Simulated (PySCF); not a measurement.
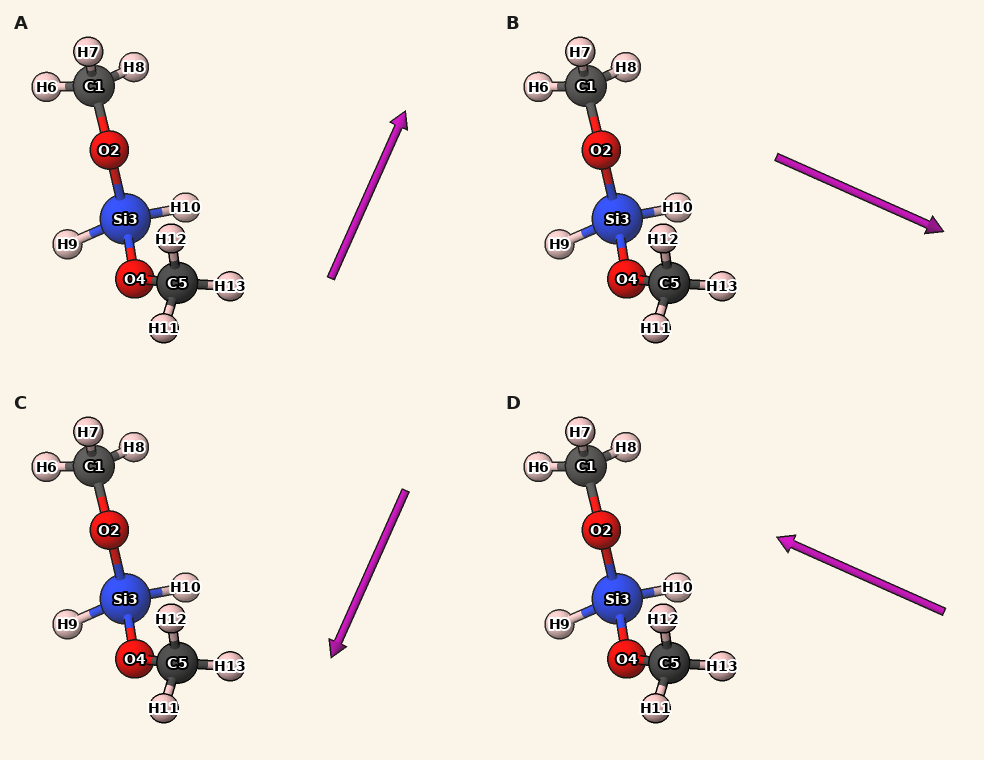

The same molecule four times, each with an arrow. The geometry was computed by an optimisation with GFN2-xTB. No frequency run is at hand to confirm it as a minimum. Method: B3LYP/pcJ-1, gas phase (PySCF 2.14.0).

**Which arrow points along the dipole moment, from the negative to the positive end?**

A. The dipole moment is 1.55 D; it points from the side of H11 to the side of H7, H8 (the outermost atoms at the two ends).

The geometry is semi-empirical. Around Si such bond lengths and angles can be off by a tenth of an ångström or more and by several degrees, and values that hang on the shape move with them.

Time and hardware: the B3LYP/pcJ-1 indirect spin-spin coupling run behind this (13 atoms in its input) took 24 s of wall time on one thread (processor not recorded).
